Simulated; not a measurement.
# The potential across three layers of 1T-PdTe₂

Three layers of 1T-PdTe₂ between vacuum on both sides (r²SCAN-D4, 18 × 18 k-points in the plane). The curve is the electrostatic potential energy of an electron, averaged over planes parallel to the surface; zero is the Fermi level.

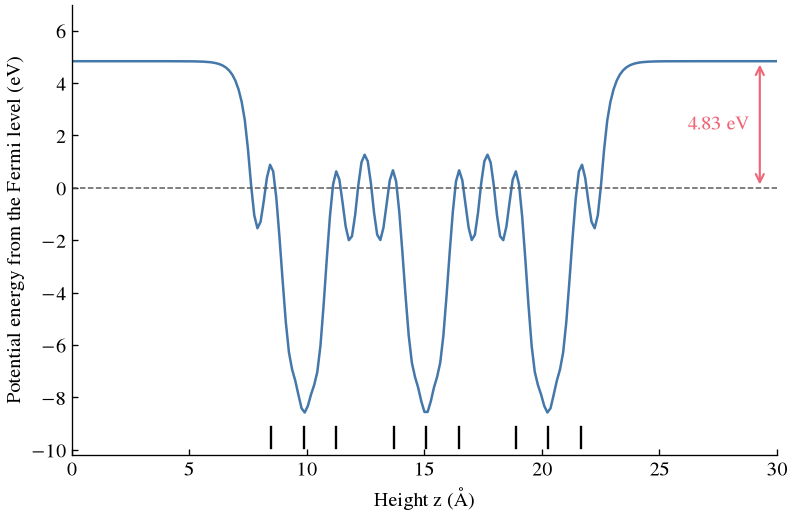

Away from the layers the potential is flat, and its height above the Fermi level is the work function: 4.83 eV on both faces. The ticks at the foot mark the nine atomic layers, 13.2 Å from the first to the last. Near the atoms the curve depends on how their cores are smoothed; only its flat parts count here. Whether such a sheet can be made isn't tested here.

Unless a measurement is named, the values are calculated.

Cost of the run (SCF and DOS, r2SCAN-D4, Te2Pd, 9 atoms, k-mesh 18×18×1, cutoff 500 eV): 1.8 min of wall time on 4 threads of Intel Xeon Platinum 8488C (Sapphire Rapids), shared host.
